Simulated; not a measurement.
# Calculations on SiN4H10S

**1. Relaxation**

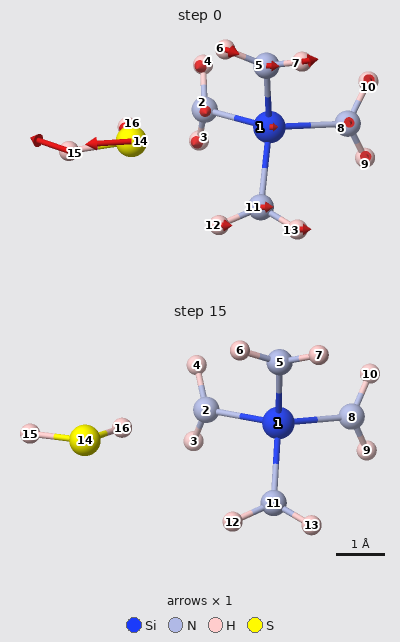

The structure of SiN$_{4}$H$_{10}$S before (top) and after (bottom) a relaxation, at one scale. The red arrows give the displacements, at their true length.

The picture is a ball-and-stick view, seen from a free direction.

The run was meant to prepare an end point of a later path (reaction) calculation, from a guessed geometry; whether the relaxed structure still is that end point isn't judged here.

These are results of an electronic-structure code, RHF/6-31G*, not measurements. Set-up: no spin polarisation; force threshold 0.03 eV/Å; at most 50 steps.

**What changed between the two?**

H15 moves most after the best rigid fit: 1.14 Å. By element the largest moves are H 1.14 Å, S 0.97 Å, N 0.30 Å, Si 0.19 Å. Among the contacts that change: Si1–N2 1.783 → 1.735 Å, S14–H16 1.365 → 1.331 Å. Bond angles that change, for instance: Si1–N11–H13 117.6° → 120.0°, N2–Si1–N8 120.7° → 122.9°, Si1–N5–H6 122.6° → 120.5°. The energy falls by 0.317 eV in 13 accepted moves (15 points after the start). Largest force component: 1.1 eV/Å at the start, 0.013 eV/Å at the end. The line search rejected the trial steps at points 10, 14 of the run, counted from 0. The run took 43 s on 2 threads of Arm Neoverse V1, on a shared host, peak memory 0.29 GiB.

Limits of the set-up: the start holds two separate molecules, 2.3 Å apart at their closest, whose relative position is a soft coordinate and is computed without a dispersion correction; Hartree-Fock leaves out electron correlation.

**2. Relaxation**

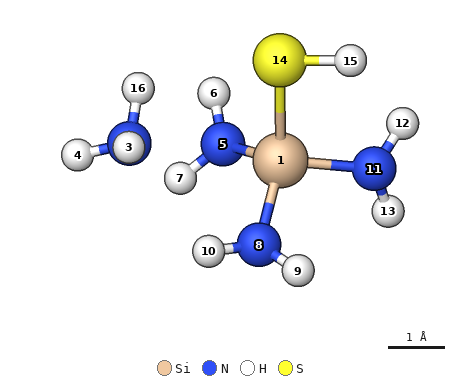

This is the input geometry for a relaxation of SiN₄H₁₀S. The picture is a ball-and-stick view, seen at a tilt.

The run was meant to prepare an end point of a later path (reaction) calculation, from a guessed geometry; whether the relaxed structure still is that end point isn't judged here.

All numbers below come from RHF/6-31G* in the program.

Input file:
```yaml
crystal:
  periodic: [false, false, false]
  atoms:
    - { symbol: Si, position_ang: [-0.071161, -0.677553, -0.362975] }
    - { symbol: "N", position_ang: [0.659046, 0.520194, 2.332486] }
    - { symbol: H, position_ang: [-0.05576, 0.463971, 3.035791] }
    - { symbol: H, position_ang: [1.274582, 1.268465, 2.601249] }
    - { symbol: "N", position_ang: [1.542523, -0.148113, -0.598008] }
    - { symbol: H, position_ang: [2.326482, -0.746111, -0.449492] }
    - { symbol: H, position_ang: [1.765739, 0.813137, -0.458656] }
    - { symbol: "N", position_ang: [-1.067973, 0.694078, -0.156463] }
    - { symbol: H, position_ang: [-2.039662, 0.593847, -0.360811] }
    - { symbol: H, position_ang: [-0.906364, 1.273672, 0.637575] }
    - { symbol: "N", position_ang: [-0.814052, -1.500272, -1.693726] }
    - { symbol: H, position_ang: [-0.50746, -2.423797, -1.924956] }
    - { symbol: H, position_ang: [-0.923733, -0.961362, -2.531082] }
    - { symbol: S, position_ang: [-0.001295, -2.258785, 1.119894] }
    - { symbol: H, position_ang: [-0.931329, -3.04136, 0.598512] }
    - { symbol: H, position_ang: [1.196717, -0.347811, 2.424063] }
basis:
  gaussian: { orbitals: "6-31G*" }
hamiltonian:
  xc: hf
relax:
  f_tol: 0.03
  max_steps: 50
```

Launched with:
```bash
dft run input.yaml --threads 2 --pin off --max-ram 3072MiB --backend cpu --events-out ev --progress --plain --runs-dir out
```

> Where does the relaxation end?

After 15 accepted moves (19 points after the start) the energy has fallen by 0.388 eV. The largest force component goes from 1 to 0.01 eV/Å. The line search rejected the trial steps at points 4, 7, 11, 17 of the run, counted from 0. The largest move after the best rigid fit is that of H16, 1.08 Å. By element the largest moves are H 1.08 Å, N 0.71 Å, S 0.55 Å, Si 0.27 Å. Among the contacts that change: N2–H16 1.025 → 1.004 Å, Si1–N11 1.732 → 1.717 Å, Si1–N5 1.715 → 1.722 Å, Si1–N8 1.708 → 1.701 Å. Among the angles between lasting bonds that change: N5–Si1–S14 106.8° → 100.3°, N5–Si1–N11 116.4° → 122.7°, Si1–N11–H13 115.7° → 119.4°. Cost: 55 s on 2 threads of Arm Neoverse V1 (shared host), peak memory 0.29 GiB.

The structure at the end:

```xyz
16

Si   -0.0824   -0.9214   -0.4819
N     0.5952    1.1317    2.6964
H     0.2242    0.4255    3.3046
H     1.0251    1.8287    3.2753
N     1.5634   -0.4271   -0.3653
H     2.3024   -1.0854   -0.4963
H     1.8099    0.4715   -0.7266
N    -0.9850    0.4450   -0.0216
H    -1.9756    0.4438   -0.1423
H    -0.7059    0.9574    0.7944
N    -0.7909   -1.4502   -1.9540
H    -0.5578   -2.3322   -2.3571
H    -1.0313   -0.7770   -2.6517
S    -0.0459   -2.6864    0.7720
H    -1.2175   -3.1973    0.4133
H     1.3187    0.6956    2.1542
```

After the run, drawn alike:

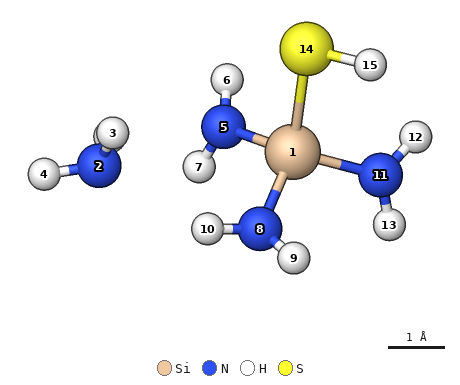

Limits of the set-up: the start holds two separate molecules, 2.4 Å apart at their closest, whose relative position is a soft coordinate and is computed without a dispersion correction; Hartree-Fock leaves out electron correlation.

**3. Path**

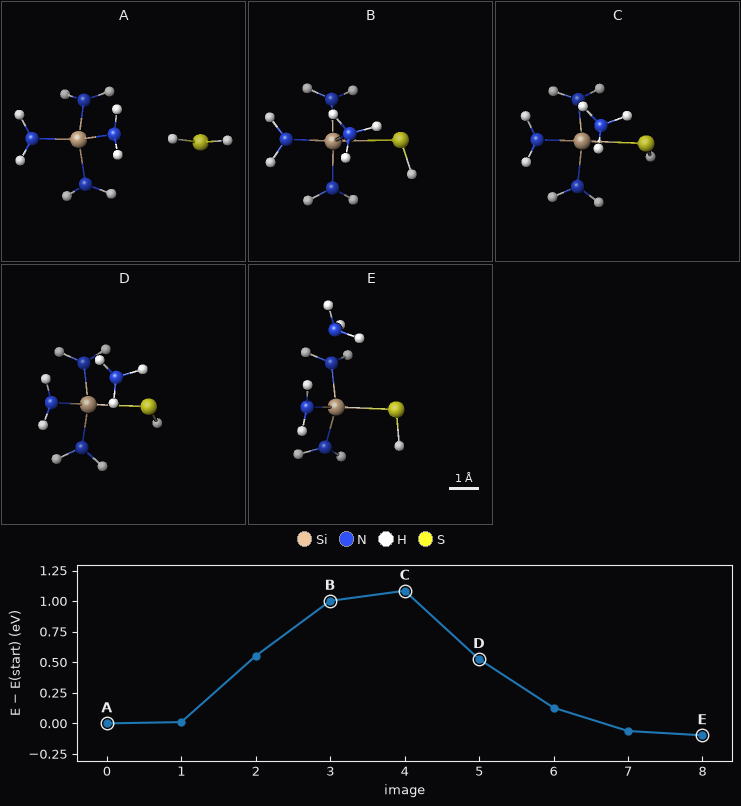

A search for the minimum-energy path of SiN$_{4}$H$_{10}$S, made up at the start of SiN₄H₈ and H$_{2}$S by the nudged elastic band. Images are numbered from 0 (start) to 8 (end). Frames A to E are images 0, 3, 4, 5, 8. A ball-and-stick model, seen face on.

Theory: RHF/6-31G* in the program. Settings: 7 movable images; climbing image; force threshold 0.03 eV/Å; iteration limit 60; starting path through a guess of the saddle point.

Describe the mechanism and the energy profile.

Answer. Breaking: H–S (1.33 → 3.90 Å), N–Si (1.73 → 3.84 Å). Forming: H–N (2.42 → 1.00 Å), S–Si (4.45 → 2.17 Å). The energy climbs by 1.08 eV to image 4 and then falls by 1.18 eV, so the end point sits at −0.10 eV. The band converged in 50 iterations. The largest component of the band force went from 24 to 0.028 eV/Å. The climbing image converged on the top of the path. Its vibrational analysis gives 2 imaginary modes over 30i cm⁻¹, so it isn't confirmed as a transition state.

Limits of the set-up: the start holds two separate molecules, 2.4 Å apart at their closest, whose relative position is a soft coordinate and is computed without a dispersion correction; Hartree-Fock leaves out electron correlation.

Cost: 14 min on 2 threads of Arm Neoverse V1 (shared host), peak memory 0.29 GiB.
